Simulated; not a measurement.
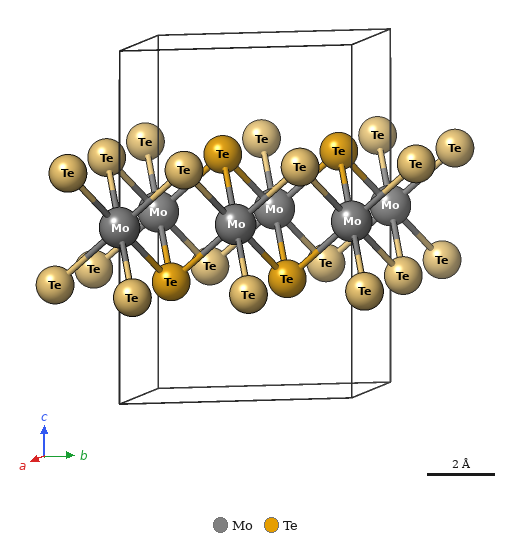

Figure 1. The structure (ball-and-stick view of the 1 × 2 repeat of the cell, with the vacuum cut short, seen slightly off an axis; neighbours outside the cell are drawn fainter).

## Single-point calculation, with input and output: MoTe2

System: MoTe2 (slab, 3 atoms in the cell).
Method: DFT, LDA, plane waves, PAW, no spin polarisation.

Some settings of this run were made unusual or wrong on purpose. The geometry comes from this level: r2SCAN.

**The input**
```yaml
crystal:
  lattice:
    - [3.5304964519, 0.0, 0.0]
    - [-1.7652482259, 3.0574996153, 0.0]
    - [0.0, 0.0, 30.9977795776]
  atoms:
    - { symbol: Mo, position: [0.0, 0.0, 0.2903433769] }
    - { symbol: Te, position: [0.3333333333, 0.6666666667, 0.3493060012] }
    - { symbol: Te, position: [0.6666666667, 0.3333333333, 0.2313807527] }
  periodic: [true, true, false]
kpoints:
  mp_grid: { grid: [1, 1, 1] }
hamiltonian:
  xc: lda
scf:
  occupations: { method: fermi_dirac, width: 0.02 }
output:
  optics:
    e_range: [2, 20]
    de: 0.05
    sigma: 0.4
    scissors: 0
    scheme: gaussian
    drude_damping: 0.02
    bands: { spectra_wanted_up_to: 20 }
```

Machine: 4 threads of Intel Xeon (Sapphire Rapids), 16 GiB of memory available, shared host.

Run as:
```bash
dft run input.yaml --threads 4 --pin off --max-ram 5529MiB --backend cpu --events-out ev --progress --plain --runs-dir out
```

**The program's output**
```
Engine: dft, x86_64-unknown-linux-gnu
Pseudopotentials: kind: paw
Pseudopotential: Mo, paw, valence charge 14, recommended cutoff 420 eV (normal), Mo.paw
Pseudopotential: Te, paw, valence charge 16, recommended cutoff 420 eV (normal), Te.paw
Functional definition: SPW92
  exchange = slater_x
  correlation = pw_c
Crystal: 3 atoms, lattice volume = 334.605 Å³
Basis set: ecut = 420 eV, 6481 PW (Γ)
Bands: 28, of which v1, the nominal top of the filled ones, is band 23 counted from 1 (22 counted from 0)
Symmetry: 12 space group operations
Space group: P-3m1 (ITA 164), of the structure as read, at distance tolerance 6.9e-5 Å
k-points: 1
Non-local potential: Mo, projectors of the file, l = 0: 3, l = 1: 2, l = 2: 2, l = 3: 1
Non-local potential: Te, projectors of the file, l = 0: 2, l = 1: 2, l = 2: 2, l = 3: 2
PAW form: soft (Blöchl's): semilocal exchange-correlation on the pseudo side does not see the compensation charge
PAW frozen core: Mo, regenerated for the run's functional, and the local potential with it (the file was generated under x = pbe(κ = 0.804, μ = 0.2195149727645171), c = pbe(β = 0.06672455060314922))
PAW frozen core: Te, regenerated for the run's functional, and the local potential with it (the file was generated under x = pbe(κ = 0.804, μ = 0.2195149727645171), c = pbe(β = 0.06672455060314922))
PAW one-centre angular grid: Mo, 590 points (default); XC on 64 Gauss nodes
PAW one-centre angular grid: Te, 590 points (default); XC on 64 Gauss nodes
Initial density: superposition of atomic densities (neutral atoms: chi_scale 0, normalization atom), corrected by the library's trained network
Initial wavefunctions: pseudopotential atomic-orbital guess
Functional: x = slater, c = lda
SCF iter   1: F=—  HF=-18491.687494 eV  |F-HF|=—  |Δ(HF+E_count)|=         —  Δρ=6.96e-2  dr2=5.38e1  ethr=1.77e-3  ⟨swp⟩=12.0  Hψ=184  notcnv=0
preconditioner: auto → Resta (q_TF=auto, 1.960 Å⁻¹)  ε∞=2.4  [insulator: Δε(μ)=2.029 eV  Ē_g=7.281 eV  σ=0.020 eV  W_gap=1.00  n_scr=18 (ndim 8)  ℏωp=8.6 eV  f_vac=0.749  D(μ)=0.00/eV (n_scr^D=0)  ε∞_Penn≈2.4  vacuum switching on, ρ_ref=3.8e-3 e/Å³]
SCF iter   2: F=—  HF=-18514.205707 eV  |F-HF|=—  |Δ(HF+E_count)|=    2.25e1  Δρ=1.15e-1  dr2=2.40e2  ethr=1.77e-3  ⟨swp⟩=10.0  Hψ=134  notcnv=0  defer=1  recentre
SCF iter   3: F=—  HF=-18486.315745 eV  |F-HF|=—  |Δ(HF+E_count)|=    2.79e1  Δρ=5.09e-2  dr2=1.91e1  ethr=1.77e-3  ⟨swp⟩=5.0  Hψ=101  notcnv=0
SCF iter   4: F=—  HF=-18486.258543 eV  |F-HF|=—  |Δ(HF+E_count)|=   5.72e-2  Δρ=4.25e-2  dr2=2.11e1  ethr=1.77e-3  ⟨swp⟩=3.0  Hψ=57  notcnv=0
SCF iter   5: F=—  HF=-18486.117619 eV  |F-HF|=—  |Δ(HF+E_count)|=   1.41e-1  Δρ=4.65e-2  dr2=1.93e1  ethr=1.77e-3  ⟨swp⟩=4.0  Hψ=57  notcnv=0
SCF iter   6: F=—  HF=-18485.888676 eV  |F-HF|=—  |Δ(HF+E_count)|=   2.29e-1  Δρ=4.35e-2  dr2=1.77e1  ethr=1.77e-3  ⟨swp⟩=2.0  Hψ=37  notcnv=0
SCF iter   7: F=—  HF=-18485.480763 eV  |F-HF|=—  |Δ(HF+E_count)|=   4.08e-1  Δρ=8.37e-3  dr2=7.15e-1  ethr=1.77e-3  ⟨swp⟩=3.0  Hψ=44  notcnv=0
SCF iter   8: F=—  HF=-18485.487683 eV  |F-HF|=—  |Δ(HF+E_count)|=   6.92e-3  Δρ=1.07e-2  dr2=1.13e0  ethr=1.55e-3  ⟨swp⟩=2.0  Hψ=36  notcnv=0
SCF iter   9: F=—  HF=-18485.485289 eV  |F-HF|=—  |Δ(HF+E_count)|=   2.39e-3  Δρ=1.28e-2  dr2=1.58e0  ethr=1.55e-3  ⟨swp⟩=2.0  Hψ=35  notcnv=0
SCF iter  10: F=—  HF=-18485.484090 eV  |F-HF|=—  |Δ(HF+E_count)|=   1.20e-3  Δρ=9.48e-3  dr2=8.93e-1  ethr=1.55e-3  ⟨swp⟩=2.0  Hψ=36  notcnv=0
SCF iter  11: F=—  HF=-18485.481088 eV  |F-HF|=—  |Δ(HF+E_count)|=   3.00e-3  Δρ=1.28e-3  dr2=1.72e-2  ethr=1.55e-3  ⟨swp⟩=2.0  Hψ=31  notcnv=0
SCF iter  12: F=—  HF=-18485.475258 eV  |F-HF|=—  |Δ(HF+E_count)|=   5.83e-3  Δρ=6.49e-5  dr2=3.83e-5  ethr=3.74e-5  ⟨swp⟩=3.0  Hψ=54  notcnv=0
SCF iter  13: F=—  HF=-18485.475255 eV  |F-HF|=—  |Δ(HF+E_count)|=   3.38e-6  Δρ=4.04e-5  dr2=1.38e-5  ethr=8.33e-8  ⟨swp⟩=4.0  Hψ=60  notcnv=0
SCF iter  14: F=—  HF=-18485.475300 eV  |F-HF|=—  |Δ(HF+E_count)|=   4.52e-5  Δρ=6.46e-5  dr2=6.35e-5  ethr=3.01e-8  ⟨swp⟩=3.0  Hψ=51  notcnv=0  recentre
SCF iter  15: F=—  HF=-18485.475313 eV  |F-HF|=—  |Δ(HF+E_count)|=   1.34e-5  Δρ=7.21e-6  dr2=3.72e-6  ethr=3.01e-8  ⟨swp⟩=2.0  Hψ=32  notcnv=0
SCF iter  16: F=—  HF=-18485.475312 eV  |F-HF|=—  |Δ(HF+E_count)|=   1.79e-6  Δρ=1.76e-5  dr2=3.34e-6  ethr=8.08e-9  ⟨swp⟩=3.0  Hψ=36  notcnv=0
SCF iter  17: F=—  HF=-18485.475312 eV  |F-HF|=—  |Δ(HF+E_count)|=   2.72e-7  Δρ=1.63e-6  dr2=1.93e-8  ethr=7.27e-9  ⟨swp⟩=2.0  Hψ=29  notcnv=0
SCF iter  18: F=—  HF=-18485.475312 eV  |F-HF|=—  |Δ(HF+E_count)|=   1.74e-7  Δρ=1.06e-6  dr2=1.10e-8  ethr=4.19e-11  ⟨swp⟩=3.0  Hψ=63  notcnv=0
SCF iter  19: F=—  HF=-18485.475312 eV  |F-HF|=—  |Δ(HF+E_count)|=   1.30e-8  Δρ=4.83e-7  dr2=8.56e-10  ethr=2.40e-11  ⟨swp⟩=4.0  Hψ=61  notcnv=0
SCF iter  20: F=—  HF=-18485.475312 eV  |F-HF|=—  |Δ(HF+E_count)|=   5.28e-9  Δρ=6.64e-7  dr2=4.23e-9  ethr=1.86e-12  ⟨swp⟩=3.0  Hψ=66  notcnv=0
SCF iter  21: F=—  HF=-18485.475312 eV  |F-HF|=—  |Δ(HF+E_count)|=  8.37e-11  Δρ=2.93e-7  dr2=8.27e-10  ethr=1.86e-12  ⟨swp⟩=2.0  Hψ=34  notcnv=0
SCF iter  22: F=—  HF=-18485.475312 eV  |F-HF|=—  |Δ(HF+E_count)|=  7.28e-12  Δρ=7.35e-8  dr2=4.79e-11  ethr=1.80e-12  ⟨swp⟩=2.0  Hψ=34  notcnv=0
SCF iter  23: F=-18485.475312 eV  HF=-18485.475312 eV  |F-HF|=1.27e-10  |Δ(HF+E_count)|=  2.55e-11  Δρ=9.94e-9  dr2=9.83e-13  ethr=1.00e-12  ⟨swp⟩=4.0  Hψ=105  notcnv=0
SCF 1 converged in 23 iterations: F = -18485.475312 eV  dr2 = 9.83e-13
  greatest PAW one-centre occupation: 0.999 electrons in one spin orbital (limit 2), on the Mo atom at site 0 (counted from 0), in its partial waves of l = 0
```

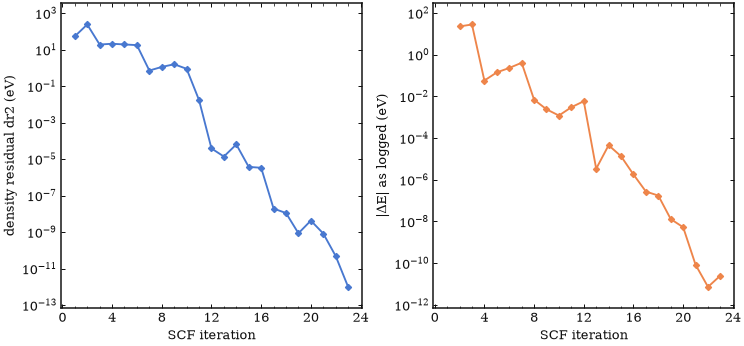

Figure 2. Convergence of the self-consistent field: density residual dr2 and size of the energy change against the SCF iteration. The residual falls unevenly and jumps up by a factor of two or more 3 times on the way down.

```
NSCF: frozen V_eff on 1 k-points
Optics k sum: 0 of 1 k-points
Optics k sum: 1 of 1 k-points
Optics k sum: 0 of 1 k-points
Optics k sum: 1 of 1 k-points
Optics k sum: 0 of 1 k-points
Optics k sum: 1 of 1 k-points
Optics k sum: 0 of 1 k-points
Optics k sum: 1 of 1 k-points
Optics k sum: 0 of 1 k-points
Optics k sum: 1 of 1 k-points
NSCF: frozen V_eff on 1 k-points
Optics k sum: 0 of 1 k-points
Optics k sum: 1 of 1 k-points
Optics k sum: 0 of 1 k-points
Optics k sum: 1 of 1 k-points
Optics k sum: 0 of 1 k-points
Optics k sum: 1 of 1 k-points
Optics k sum: 0 of 1 k-points
Optics k sum: 1 of 1 k-points
Optics k sum: 0 of 1 k-points
Optics k sum: 1 of 1 k-points
NSCF: frozen V_eff on 1 k-points
Optics k sum: 0 of 1 k-points
Optics k sum: 1 of 1 k-points
Optics k sum: 0 of 1 k-points
Optics k sum: 1 of 1 k-points
Optics k sum: 0 of 1 k-points
Optics k sum: 1 of 1 k-points
Optics k sum: 0 of 1 k-points
Optics k sum: 1 of 1 k-points
WARN: output.optics: on 52 of the rows wanted, those up to 20.000 eV, the energy-loss function is not bounded in the bands left out, and is left empty along some axis. In full: what the bands over the 222 summed would add to eps1, eps2 and the energy-loss function is held between a lower and an upper bound (3 Lanczos steps). eps1, eps2 and their loss function (loss_summed_bands) are given on every row as the summed bands alone make them. Along an axis, on a row where the two bounds hold the loss function to about 1 % of the greater of itself and 0.5 % of |1/eps|, its cell (loss_completed) is given, with the completed eps1 and eps2 that it is formed of (a cell that is left empty reads nan in the table and null in the record). The two bounds hold it so along every axis on all 309 rows up to 17.400 eV. On the 52 rows over 17.400 eV nothing is bounded, since the transitions into the bands left out begin about there (or, of a sum inside the cells of its k-points, the levels that a coarse mesh gives there end: a denser output.optics.nscf_kmesh lifts that): those cells are left empty. The run works to bound the rows up to 20.000 eV and no higher ones: a peak of the loss function over that energy may be left empty with no warning. To have the run work for it, set output.optics.bands.spectra_wanted_up_to to a higher energy. To bound the rows up to 20.000 eV, whichever of them the table shows (the first pass's bands fell short of that, or broke a premise of the two bounds), the run solved the spectra's band pass at 135, 222 and 245 bands: the last pass reached no higher than the one whose spectra are given, or its own could not be completed for a cause that more bands do not mend, so that they are dropped. perfect_screening_sum, loss_f_sum_n_eff and, beside carriers, perfect_screening_limit are those of loss_summed_bands: over the bounded function the two sums would run over rows that are not all bounded, and lack what the bands left out lay past the top of the energy grid. Bounded is said of the bands left out alone, which are those that the basis at basis.ecutwfc holds: it says nothing of that cutoff, of the k-point mesh, of what the sum inside its cells errs by (eps2_relative_error), of the factors of all_electron_strengths, nor of how far the SCF is converged. The bands left out are taken at the k-points, and what their mean over the points' cells stands off that by is in neither bound: what is assumed of it, which the test of a row counts in, is 0.20 % of |eps| at the most among the values given; a lone k-point or star has no spread of its own, and two or three are taken to part by no less than one; an output.optics.nscf_kmesh whose points fall into four stars or more gives its own (unshifted, two points a side of a simple cubic cell, which gave two of 64 atoms their empty rows back, and three of a face- or body-centred one)
SCF converged after 23 iterations
Free energy (F): -18485.475312 eV
Harris-Foulkes:  -18485.475312 eV  (|F-HF|=1.27e-10)
Internal energy: -18485.364425 eV  (E = F + TS)
E sigma→0 (E₀):  -18485.419869 eV
Entropy (-TS):   -0.110887 eV (-36.962 meV/atom)
Fermi energy:    -5.174487 eV
--- Per-component energies (eV) ---
  E_band       = -1410.064256
  E_kinetic    = 820.811012
  E_local      = -107817.712675  (includes V_loc(G=0)·N_el)
  E_nonlocal   = -454.204686
  E_hartree    = 53700.741106
  E_xc         = -428.150343
  E_vxc        = -436.275412  (∫ρ·V_xc dr)
  E_paw        = -12117.078175  (= ΣΔE_a)
  E_vpaw       = -924.164461  (= ΣTr[D̂ρ^β])
  E_aug_tail   = -0.000345  (compensation charges beyond the density's cutoff)
  E_ewald      = 47808.399542
  E_core_change = 1.830139  (= ΣΔE_core)
  E_smearing   = -0.110887  (= −TS)
  E_closure    = -0.000000  (closes the sum)
  Σ components = -18485.475312   (vs F -18485.475312, Δ=0.00e0)
--- Band table (eV) ---
  k-point 0: bands = ["-64.6175", "-43.5833", "-43.5833", "-43.5810", "-43.5810", "-43.4132", "-43.4132", "-43.4109", "-43.4109", "-43.3897", "-43.3886", "-38.8550", "-38.8550", "-38.8508", "-19.4766", "-18.8088", "-11.0081", "-8.4621", "-7.5205", "-7.5205", "-5.9529", "-5.1751", "-5.1751", "-5.1739", "-5.1739", "-2.1593", "-2.1593", "-1.5380"]
  the weakly bound empty levels are not read free of the cell's end (no_gap_told)
```

**File optics_head.txt**
```
# E[eV]	eps2_interband_xx	eps2_interband_yy	eps2_interband_zz	eps2_interband_xy	eps2_interband_xz	eps2_interband_yz	eps1_interband_xx	eps1_interband_yy	eps1_interband_zz	eps1_interband_xy	eps1_interband_xz	eps1_interband_yz	eps2_xx	eps2_yy	eps2_zz	eps2_xy	eps2_xz	eps2_yz	eps1_xx	eps1_yy	eps1_zz	eps1
# format = dft-optics/6
# intraband_term = drude
# n_periodic_directions = 2
# eps1_interband_at_0(xx yy zz xy xz yz) = 25.491640 25.491640 2.928007 -0.000000 -0.000000 0.000000
# eps1_interband_at_0_completed(xx yy zz) = 25.494567 25.494567 2.930994
# k_sum = mesh_cells
# eps2_relative_error = 0.0531
# drude_weight_relative_error = 0.9875
# eps1_interband_at_0_relative_error = 1.0431
# f_sum_interband_n_eff(xx yy zz) = 45.859857 45.859857 46.230027
# f_sum_interband_n_eff_momentum_only(xx yy zz) = 21.566456 21.566456 22.063151
# fermi_ev = -4.890893
# fermi_mp_grid = 1 1 1
# fermi_mp_shift = 0 0 0
# occupation_method = fermi_dirac
# smearing_width_ev = 2e-2
# drude_damping_ev = 2e-2
# drude_plasma_energy_squared_ev2(xx yy zz xy xz yz) = 2.959369 2.959369 0.000000 -0.000000 0.000000 0.000000
# drude_plasma_energy_ev(xx yy zz) = 1.720282 1.720282 0.000000
# f_sum_intraband_n_eff(xx yy zz) = 0.718154 0.718154 0.000000
# unresolved_interband_energy_squared_ev2(xx yy zz xy xz yz) = 0.000000 0.000000 0.000000 0.000000 0.000000 0.000000
# f_sum_unresolved_interband_n_eff(xx yy zz) = 0.000000 0.000000 0.000000
# f_sum_n_eff(xx yy zz) = 46.578010 46.578010 46.230027 of n_electrons = 46.000000
# loss_f_sum_n_eff(xx yy zz) = 46.468478 46.468478 46.200857
# perfect_screening_sum(xx yy zz) = 1.000000 1.000000 0.658471
# perfect_screening_sum_on_rows(xx yy zz) = 0.999996 0.999996 0.658471
# perfect_screening_limit(xx yy zz) = 1.000000 1.000000 0.658471
# the maxima of the summed bands' own loss function (the loss_summed_bands columns) are measured between the rows too: peak_sampling_summed_bands says what part of their heights the rows count for, and missed_extrema_summed_bands lists those of which they count for under four fifths, the half width
# peak_sampling_summed_bands_xx(least_part_sampled least_sampled_at_ev n_extrema n_missed) = 9.995453e-1 2.0933552788331347 5 0
# peak_sampling_summed_bands_yy(least_part_sampled least_sampled_at_ev n_extrema n_missed) = 9.995453e-1 2.0933552788331355 5 0
# peak_sampling_summed_bands_zz(least_part_sampled least_sampled_at_ev n_extrema n_missed) = 9.993734e-1 11.121912553287556 5 0
# peak_sampling_completed and missed_extrema_completed say the same of the loss function that is bounded in the bands left out (the loss_completed columns), of its maxima between two points that are bounded alone
# peak_sampling_completed_xx(least_part_sampled least_sampled_at_ev n_extrema n_missed) = 9.994461e-1 2.0926644180258744 5 0
# peak_sampling_completed_yy(least_part_sampled least_sampled_at_ev n_extrema n_missed) = 9.994461e-1 2.0926644180258753 5 0
# peak_sampling_completed_zz(least_part_sampled least_sampled_at_ev n_extrema n_missed) = 9.995241e-1 11.119074068702334 4 0
# n_bands = 222
# n_bands_set_by = photon_energy
# the loss_summed_bands columns' heights are not shown to be converged in n_bands (drawn for output.optics.bands)
# valid_up_to_ev = 17.402046
# evaluated_top_ev = 127.200000
# all_electron_strengths = true
# band_completion = completed
# the eps1, eps2 and loss_summed_bands columns, and eps_inf_summed_bands or eps1_interband_at_0, are the summed bands' own on every row. eps_inf is eps_inf_completed where that is given along all three axes. loss_summed_bands is the loss function of that eps1 and eps2 (beside carriers the total's).
# response = whole
# tolerance = 0.01
# method = lanczos_chains
# lanczos_steps = 3
# chains_run = together
# ended_by = wanted_rows_settled
# boundable_up_to_ev = 17.402046
# wanted_up_to_ev = 20.000000
# the run works to bound the rows up to wanted_up_to_ev and no higher ones, so that a peak of the completed columns over that energy may read nan with no warning: a higher spectra_wanted_up_to under output.optics.bands (a deck at auto types it in the place of auto) has the run work for it too
# change_inside_cells = 0.0020 (assumed)
# the bands left out are taken at the k-points, and what their mean over the points' cells stands off that by is in neither bound: this much, as a part of |eps| at the most among the values given, which the test of a row counts in (under method = linear_solves it holds an estimate of how far a sum a
# bound_at_0(xx yy zz) = bounded bounded bounded
# rows_by_bound_xx(bounded bounds_too_wide limited_by_band_error limited_by_mesh_spread above_boundable_range not_finite) = 309 0 0 0 52 0
# rows_by_bound_yy(bounded bounds_too_wide limited_by_band_error limited_by_mesh_spread above_boundable_range not_finite) = 309 0 0 0 52 0
# rows_by_bound_zz(bounded bounds_too_wide limited_by_band_error limited_by_mesh_spread above_boundable_range not_finite) = 309 0 0 0 52 0
# bounded_ranges_ev_xx = 2.000000-17.400000
# bounded_ranges_ev_yy = 2.000000-17.400000
# bounded_ranges_ev_zz = 2.000000-17.400000
```

**What the run reported**

| quantity | value |
| --- | --- |
| outcome | converged |
| electrons treated | 46 |
| free energy | −18485.4753 eV |
| Fermi energy | −5.174 eV |
| band gap | none (metallic) |
| wall time | 33 s (CPU time 95 s) |
| peak memory | 0.8 GiB |

**Diagnosis**

Some settings of this run were drawn to be unusual or wrong. It converged; results that depend on the unusual settings are not reference values. Notes on the run: the optical spectrum is taken on partly filled bands.
